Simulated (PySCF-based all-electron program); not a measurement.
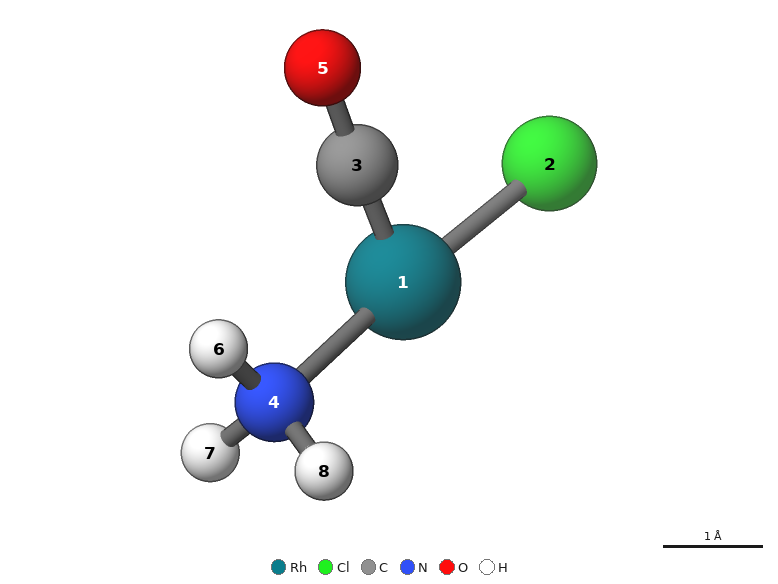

Simulated data, not a measurement (program: PySCF-based all-electron program).

The view is orthographic, and the bar gives the scale. The species is neutral and a spin singlet. Geometry: a fixed input geometry, not necessarily a minimum.

Reconstruct the coordinates (Å) as seen: x to the right, y up, z towards the viewer, origin at the mean of the atomic positions.

```xyz
8
CH3ClNORh
Rh   0.72   0.12  -0.70
Cl   2.20   1.32  -1.98
C    0.25   1.31  -0.04
N   -0.59  -1.09   0.41
O   -0.10   2.29   0.47
H   -1.15  -0.55   1.06
H   -1.24  -1.60  -0.19
H   -0.09  -1.79   0.96
```
